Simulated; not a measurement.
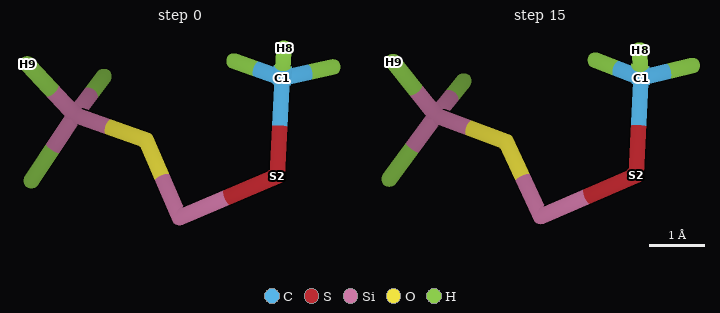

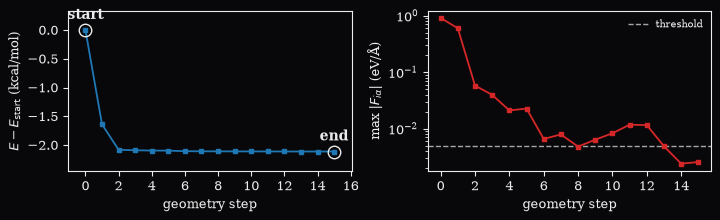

First and last geometry of a relaxation of CH$_{6}$OSSi$_{2}$, with the history of the run. The picture is a stick view, seen at a tilt.

The start comes from PBE-D4/def2-SVP.

All numbers below come from RKS PBE0-D4/def2-TZVP. Settings: force threshold 0.005 eV/Å; at most 150 steps.

### Read the history and describe the run.

It converged. The largest move after the best rigid fit is that of an H atom, 0.11 Å. By element the largest moves are H 0.11 Å, Si 0.08 Å, S 0.07 Å, O 0.05 Å, C 0.02 Å. Some distances before and after: O–Si 1.699 → 1.654 Å, S–Si 2.172 → 2.139 Å, C–S 1.833 → 1.812 Å, H–Si 1.507 → 1.486 Å. After 15 geometry steps the energy has fallen by 2.11 kcal/mol. The largest force component goes from 0.92 to 0.0026 eV/Å. The forces were under the threshold at step 8 (counted from 0), but the run went on from there. The run took roughly 4 core-minutes on a shared host.

```csv
step,"E − E(0), kcal/mol","largest force component, eV/Å"
0,0.00,0.9152
1,-1.64,0.5991
2,-2.08,0.0580
3,-2.09,0.0396
4,-2.10,0.0210
5,-2.10,0.0227
6,-2.11,0.0066
7,-2.11,0.0079
8,-2.11,0.0048
9,-2.11,0.0064
10,-2.11,0.0083
11,-2.11,0.0117
12,-2.11,0.0115
13,-2.11,0.0049
14,-2.11,0.0024
15,-2.11,0.0026
```
